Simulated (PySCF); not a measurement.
**C$_{4}$H$_{11}$N$_{2}$Si (doublet): density, localisation and related maps**

```xyz
18

C    -2.2800   -1.6882   -0.0786
C    -1.5876   -0.8380    0.5950
C    -0.8741    0.4053    0.0076
C    -1.4207    1.6525    0.6968
N     0.5394    0.3001    0.1716
Si    1.5361   -0.6630   -0.8527
N     3.1035   -0.4177   -0.1758
H    -2.5591   -1.7978   -1.1033
H    -1.4267   -0.9370    1.6610
H    -1.0832    0.4436   -1.0647
H    -2.4940    1.7295    0.5417
H    -0.9397    2.5404    0.2911
H    -1.2250    1.6090    1.7671
H     0.8107    0.3603    1.1433
H     1.2921   -0.1469   -2.2078
H     1.3268   -2.1126   -0.8097
H     3.8562   -0.9629   -0.5603
H     3.4166    0.5296   -0.0341
```

Geometry: GFN2-xTB.

The calculation used UKS B3LYP, pcH-1 on C H N Si, non-relativistic, mean-field spin-orbit, GIAO (PySCF).

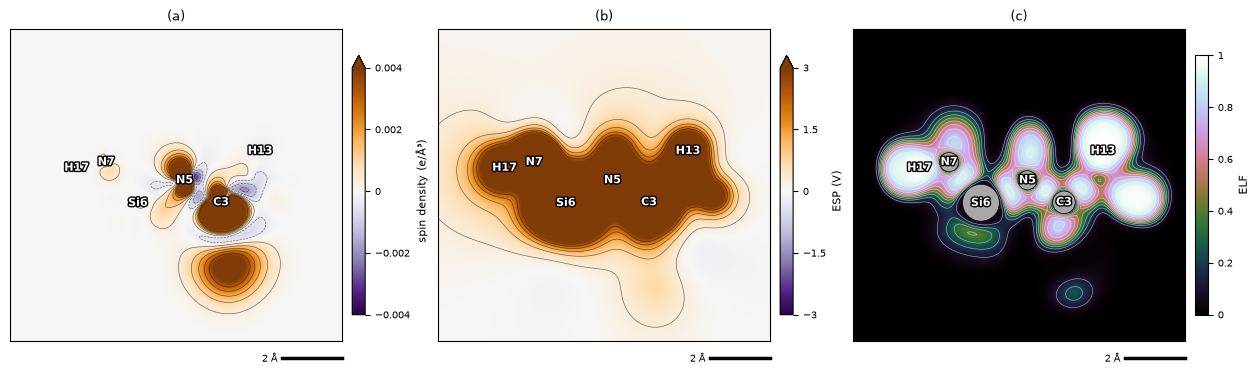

Figure 1. (a) spin density; (b) molecular electrostatic potential; (c) ELF on the plane of atoms N5, Si6 and N7. Grey discs cover the atomic cores in the ELF map.

Question: Read the bonding off the picture.

Answer:
- The plane passes through C, N, Si and H nuclei.
- C–N (1.43 Å): the ELF peaks at about 0.90 between the atoms; a shared electron pair.
- Si–N (1.72 Å): the ELF peaks at about 0.90 between the atoms: a polar covalent bond.
- N–H (1.01 Å): the ELF climbs to about 1 towards the hydrogen, as it does in any bond to H (an ordinary covalent bond to hydrogen).
- The unpaired spin (1 electron) lies mostly on C1 (about 0.8), in electrons by Hirshfeld's partition.
- The potential has no marked negative region in this plane.

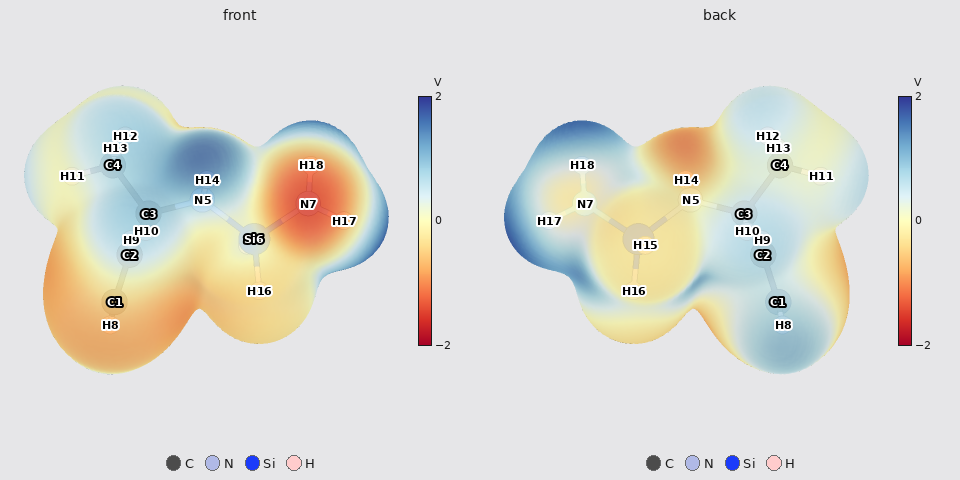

Figure 2. The electrostatic potential painted on the density surface at 0.002 e/bohr³, seen from the front and from behind; red is negative and blue positive.

Question: Where is the surface potential most negative and most positive?

Answer: The most negative region (about −1.4 V) lies over N7, the most positive (about +1.6 V) over H17 and H18. N7 is a likely acceptor of a hydrogen bond.

Cost: the PySCF run behind this (18 atoms in its input) took 95 s of wall time on one thread of Arm Neoverse V2, with a peak memory of 1.1 GiB. The host was shared with other jobs, which can slow a run.
